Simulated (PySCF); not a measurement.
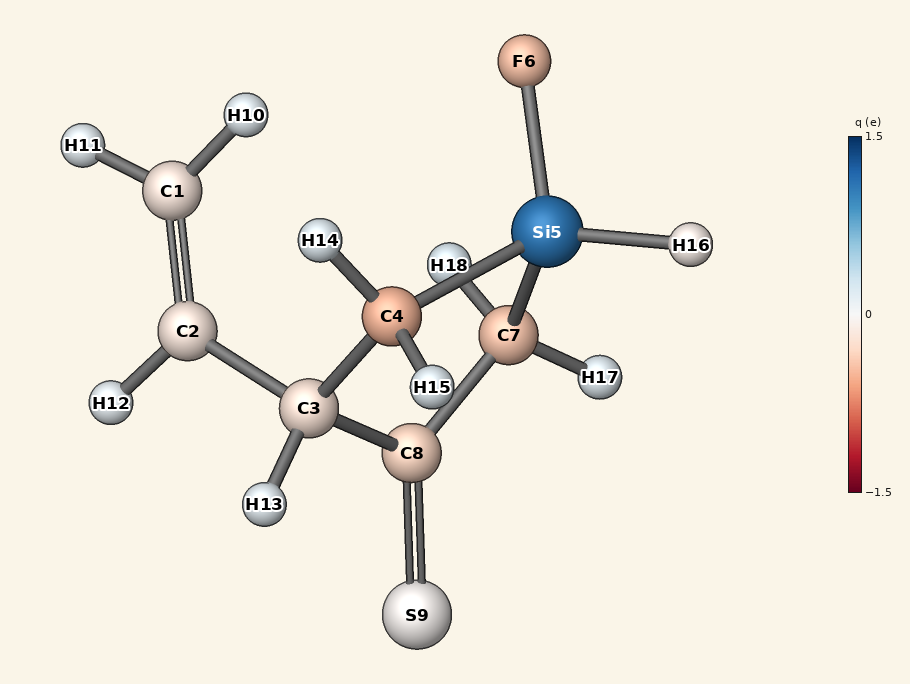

Atoms are coloured by their Mulliken charges. Computed geometry: GFN2-xTB optimisation. No frequency run is at hand to confirm it as a minimum. Method: PBE0/pcSseg-1, gas phase (PySCF 2.14.0).

Which atom carries the highest charge (most positive or least negative)?

Answer. Si5 (1.08 e).

And the lowest?

Answer. C4 (−0.49 e).

List the Mulliken charges.

```csv
atom,value (e)
C1,−0.16
C2,−0.15
C3,−0.20
C4,−0.49
Si5,1.08
F6,−0.43
C7,−0.41
C8,−0.31
S9,−0.05
H10,0.13
H11,0.13
H12,0.12
H13,0.14
H14,0.16
H15,0.16
H16,−0.09
H17,0.16
H18,0.20
```

Mulliken values depend strongly on the basis set and can even reverse the polarity of a bond. The geometry is semi-empirical. Around Si such bond lengths and angles can be off by a tenth of an ångström or more and by several degrees, and values that hang on the shape move with them.

Timing: the PBE0/pcSseg-1 NMR shielding run behind this (18 atoms in its input) took 91 s (wall time) on one thread of Arm Neoverse N1, with a peak memory of 0.92 GiB. The host was shared with other jobs, which can slow a run.
